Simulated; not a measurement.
A series of calculations on GaAlNH7O

### Relaxation

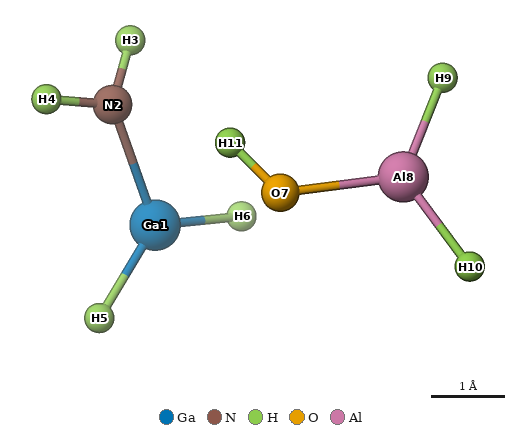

Starting structure of GaAlNH$_{7}$O. Style: ball-and-stick. Shown at a tilt.

The run was meant to prepare an end point of a later path (reaction) calculation, from a guessed geometry; whether the relaxed structure still is that end point isn't judged here.

Method: RKS PBE/def2-SVP.

Input
```yaml
crystal:
  periodic: [false, false, false]
  atoms:
    - { symbol: Ga, position_ang: [0.250775, -0.129848, 0.104694] }
    - { symbol: "N", position_ang: [0.011892, -0.374213, 1.975548] }
    - { symbol: H, position_ang: [-0.827112, -0.834269, 2.339684] }
    - { symbol: H, position_ang: [0.813982, -0.555137, 2.585256] }
    - { symbol: H, position_ang: [1.71336, 0.16425, -0.375919] }
    - { symbol: H, position_ang: [-1.066454, -0.274508, -0.744172] }
    - { symbol: O, position_ang: [-0.454379, 2.572747, 1.149038] }
    - { symbol: Al, position_ang: [-1.947885, 3.248796, 0.594583] }
    - { symbol: H, position_ang: [-3.342694, 2.681705, 1.134629] }
    - { symbol: H, position_ang: [-1.792962, 4.442662, -0.446779] }
    - { symbol: H, position_ang: [-0.389324, 1.837514, 1.814638] }
basis:
  gaussian: { orbitals: def2-SVP }
hamiltonian:
  xc: pbe
relax:
  f_tol: 0.03
  max_steps: 50
```

Run as
```bash
dft run input.yaml --threads 2 --pin off --max-ram 3072MiB --backend cpu --events-out ev --progress --plain --runs-dir out
```

Predict the outcome.

Answer. The largest moves after the best rigid fit, 1.61 Å, are those of H9 and H11. Largest moves by element: H 1.61 Å, O 1.00 Å, Ga 0.71 Å, Al 0.24 Å, N 0.11 Å. Among the contacts that change: O7–H11 0.994 → 2.382 Å, N2–H11 2.254 → 1.033 Å, Ga1–O7 2.982 → 1.855 Å, Ga1–Al8 4.061 → 3.425 Å. New bonds form, among them: Ga1–O7 (2.98 → 1.85 Å), N2–H11 (2.25 → 1.03 Å). Bonds break, among them: O7–H11 (0.99 → 2.38 Å). Among the angles between lasting bonds that change: N2–Ga1–H5 116.3° → 102.7°, N2–Ga1–H6 114.4° → 102.6°, O7–Al8–H10 114.7° → 121.7°. Over 32 accepted moves (34 points after the start) the energy falls by 23.9 kcal/mol. The largest force component goes from 0.88 to 0.0023 eV/Å. The line search rejected the trial steps at points 3, 8 of the run, counted from 0.

History of the run:

```json
{"step": "0", "E − E(0), kcal/mol": "0.00", "largest force component, eV/Å": "0.8783", "note": ""}
{"step": "1", "E − E(0), kcal/mol": "-2.81", "largest force component, eV/Å": "0.2588", "note": ""}
{"step": "2", "E − E(0), kcal/mol": "-5.26", "largest force component, eV/Å": "0.7862", "note": ""}
{"step": "3", "E − E(0), kcal/mol": "-5.04", "largest force component, eV/Å": "1.1119", "note": "rejected"}
{"step": "4", "E − E(0), kcal/mol": "-6.35", "largest force component, eV/Å": "0.4287", "note": ""}
{"step": "5", "E − E(0), kcal/mol": "-7.00", "largest force component, eV/Å": "0.2880", "note": ""}
{"step": "6", "E − E(0), kcal/mol": "-7.36", "largest force component, eV/Å": "0.0556", "note": ""}
{"step": "7", "E − E(0), kcal/mol": "-7.60", "largest force component, eV/Å": "0.1768", "note": ""}
{"step": "8", "E − E(0), kcal/mol": "-7.38", "largest force component, eV/Å": "0.3836", "note": "rejected"}
{"step": "9", "E − E(0), kcal/mol": "-7.82", "largest force component, eV/Å": "0.1245", "note": ""}
{"step": "10", "E − E(0), kcal/mol": "-8.03", "largest force component, eV/Å": "0.0940", "note": ""}
{"step": "11", "E − E(0), kcal/mol": "-8.24", "largest force component, eV/Å": "0.1374", "note": ""}
{"step": "13", "E − E(0), kcal/mol": "-8.48", "largest force component, eV/Å": "0.2489", "note": ""}
{"step": "14", "E − E(0), kcal/mol": "-8.78", "largest force component, eV/Å": "0.2907", "note": ""}
{"step": "15", "E − E(0), kcal/mol": "-8.92", "largest force component, eV/Å": "0.1412", "note": ""}
{"step": "16", "E − E(0), kcal/mol": "-8.93", "largest force component, eV/Å": "0.1157", "note": ""}
{"step": "18", "E − E(0), kcal/mol": "-9.01", "largest force component, eV/Å": "0.0488", "note": ""}
{"step": "19", "E − E(0), kcal/mol": "-9.03", "largest force component, eV/Å": "0.0693", "note": ""}
{"step": "20", "E − E(0), kcal/mol": "-9.07", "largest force component, eV/Å": "0.1390", "note": ""}
{"step": "21", "E − E(0), kcal/mol": "-9.25", "largest force component, eV/Å": "0.5646", "note": ""}
{"step": "23", "E − E(0), kcal/mol": "-15.67", "largest force component, eV/Å": "1.2949", "note": ""}
{"step": "24", "E − E(0), kcal/mol": "-19.31", "largest force component, eV/Å": "0.9611", "note": ""}
{"step": "25", "E − E(0), kcal/mol": "-21.47", "largest force component, eV/Å": "1.2497", "note": ""}
{"step": "26", "E − E(0), kcal/mol": "-21.54", "largest force component, eV/Å": "1.2290", "note": ""}
{"step": "28", "E − E(0), kcal/mol": "-23.52", "largest force component, eV/Å": "0.2910", "note": ""}
{"step": "29", "E − E(0), kcal/mol": "-23.67", "largest force component, eV/Å": "0.2709", "note": ""}
{"step": "30", "E − E(0), kcal/mol": "-23.87", "largest force component, eV/Å": "0.0450", "note": ""}
{"step": "31", "E − E(0), kcal/mol": "-23.90", "largest force component, eV/Å": "0.0245", "note": ""}
{"step": "33", "E − E(0), kcal/mol": "-23.92", "largest force component, eV/Å": "0.0344", "note": ""}
{"step": "34", "E − E(0), kcal/mol": "-23.92", "largest force component, eV/Å": "0.0023", "note": ""}
```

Final geometry:

```xyz
11

Ga    0.0050    0.5320    0.0771
N    -0.0260   -0.3093    2.0595
H    -0.4797   -1.2264    2.1608
H     0.8732   -0.3361    2.5576
H     1.5286    0.9252   -0.1093
H    -0.7741   -0.5557   -0.7720
O    -1.0628    1.9096    0.7112
Al   -1.8947    3.3646    0.3915
H    -2.6728    4.0430    1.6184
H    -1.9019    4.0285   -1.0685
H    -0.6255    0.4044    2.5049
```

The end point in the same view:

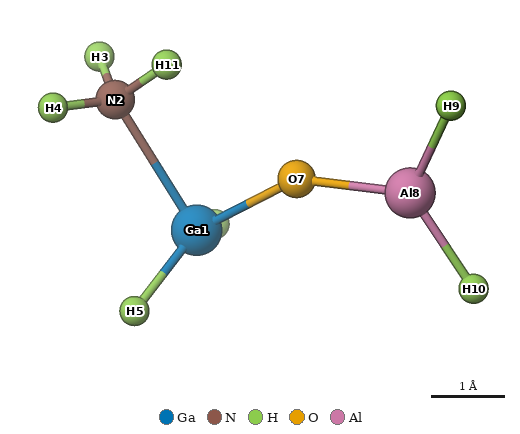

Limits of the set-up: the start holds two separate molecules, 2.3 Å apart at their closest, whose relative position is a soft coordinate and is computed without a dispersion correction.

### Relaxation

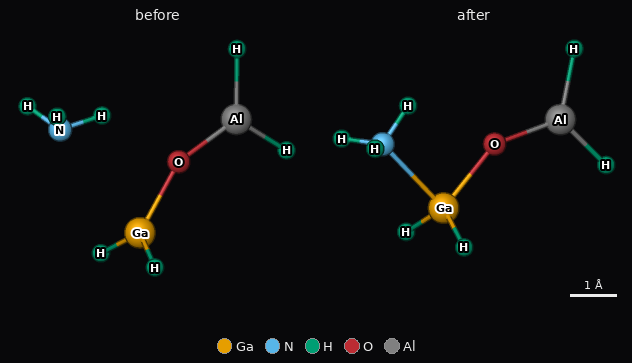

The structure of GaAlNH$_{7}$O before (left) and after (right) a relaxation, at one scale.

Style: ball-and-stick. Shown at a tilt.

The run was meant to prepare an end point of a later path (reaction) calculation, from a guessed geometry; whether the relaxed structure still is that end point isn't judged here.

Level of theory: RKS PBE/def2-SVP.

Input file:
```yaml
crystal:
  periodic: [false, false, false]
  atoms:
    - { symbol: Ga, position_ang: [-0.270904, 0.191226, -0.471683] }
    - { symbol: "N", position_ang: [0.234841, 0.062057, 2.594339] }
    - { symbol: H, position_ang: [-0.381935, -0.379496, 3.28709] }
    - { symbol: H, position_ang: [1.098302, 0.332337, 3.080532] }
    - { symbol: H, position_ang: [1.21207, 0.322357, -0.980393] }
    - { symbol: H, position_ang: [-1.294409, -0.991647, -0.652633] }
    - { symbol: O, position_ang: [-0.94365, 1.674999, 0.304287] }
    - { symbol: Al, position_ang: [-1.874261, 3.112178, 0.24156] }
    - { symbol: H, position_ang: [-2.598815, 3.537375, -1.121698] }
    - { symbol: H, position_ang: [-1.979116, 3.979722, 1.58076] }
    - { symbol: H, position_ang: [-0.232923, 0.938593, 2.269039] }
basis:
  gaussian: { orbitals: def2-SVP }
hamiltonian:
  xc: pbe
relax:
  f_tol: 0.03
  max_steps: 50
```

Command:
```bash
dft run input.yaml --threads 2 --pin off --max-ram 3072MiB --backend cpu --events-out ev --progress --plain --runs-dir out
```

### Summarise the run.

The largest moves after the best rigid fit, 0.72 Å, are those of H3 and H4. Largest moves by element: H 0.72 Å, Ga 0.63 Å, O 0.39 Å, N 0.36 Å, Al 0.20 Å. Among the contacts that change: Ga1–N2 3.110 → 2.154 Å, Ga1–O7 1.805 → 1.854 Å, N2–H11 1.045 → 1.033 Å, Ga1–H5 1.573 → 1.585 Å. New bonds form, among them: Ga1–N2 (3.11 → 2.15 Å). Among the angles between lasting bonds that change: H5–Ga1–H6 129.7° → 125.5°, Ga1–O7–Al8 151.2° → 148.2°. Over 11 accepted moves (12 points after the start) the energy falls by 16.2 kcal/mol. The largest force component goes from 0.7 to 0.028 eV/Å. The line search rejected the trial step at point 9 of the run, counted from 0. Cost: 34 s on 2 threads of Arm Neoverse V1 (shared host), peak memory 0.15 GiB.

Limits of the set-up: the start holds two separate molecules, 2.2 Å apart at their closest, whose relative position is a soft coordinate and is computed without a dispersion correction.

### Path

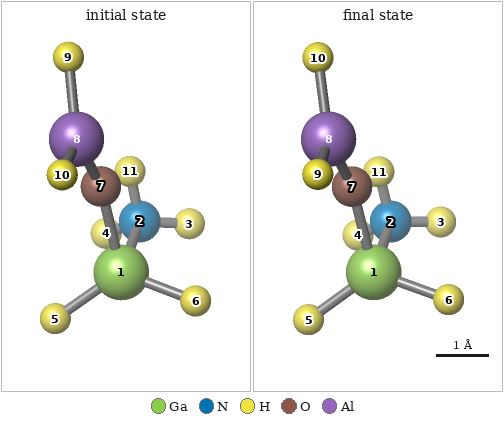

The two relaxed end points of a path for GaAlNH7O. The picture is a ball-and-stick view, seen from a free direction.

The calculation used an electronic-structure code, RKS PBE/def2-SVP.

Settings: 7 movable images; climbing image; force threshold 0.05 eV/Å; iteration limit 60.

Start:
```xyz
11

Ga    0.0557    0.5743    0.0869
N    -0.0758   -0.3543    2.0257
H    -0.5261   -1.2780    2.0616
H     0.7951   -0.3972    2.5707
H     1.5836    0.9854    0.0019
H    -0.6661   -0.4797   -0.8507
O    -1.0575    1.9154    0.7214
Al   -1.8838    3.3776    0.4207
H    -2.7337    3.9958    1.6316
H    -1.8173    4.1056   -1.0070
H    -0.7051    0.3349    2.4684
```

End:
```xyz
11

Ga    0.0543    0.5734    0.0859
N    -0.0710   -0.3514    2.0274
H    -0.5504   -1.2600    2.0682
H     0.8066   -0.4232    2.5583
H     1.5849    0.9732   -0.0064
H    -0.6791   -0.4778   -0.8456
O    -1.0450    1.9228    0.7253
Al   -1.8868    3.3764    0.4198
H    -1.8642    4.0771   -1.0236
H    -2.7079    4.0129    1.6417
H    -0.6723    0.3563    2.4802
```

Q: What barrier does the band find between them, and by what path?

A: The two ends have the same energy, and the highest point, image 3, lies 7.5 kJ/mol above the start. No bond forms or breaks between the ends. Among the angles between lasting bonds that change up to the highest image: Ga1–O7–Al8 148.2° → 156.3°, Ga1–N2–H11 97.8° → 100.7°. The band is converged.

Energies of the converged images:

```json
{"image": "0", "path (Å)": "0.00", "E (kJ/mol)": "0.0"}
{"image": "1", "path (Å)": "0.85", "E (kJ/mol)": "1.5"}
{"image": "2", "path (Å)": "1.71", "E (kJ/mol)": "5.1"}
{"image": "3", "path (Å)": "2.56", "E (kJ/mol)": "7.5"}
{"image": "4", "path (Å)": "3.20", "E (kJ/mol)": "7.1"}
{"image": "5", "path (Å)": "3.85", "E (kJ/mol)": "5.2"}
{"image": "6", "path (Å)": "4.49", "E (kJ/mol)": "2.8"}
{"image": "7", "path (Å)": "5.13", "E (kJ/mol)": "0.8"}
{"image": "8", "path (Å)": "5.77", "E (kJ/mol)": "0.0"}
```

The geometry at the top of the path:

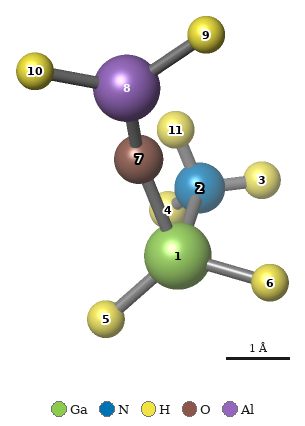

Cost: 6.1 min on 2 threads of Arm Neoverse V1, on a shared host, peak memory 0.16 GiB.
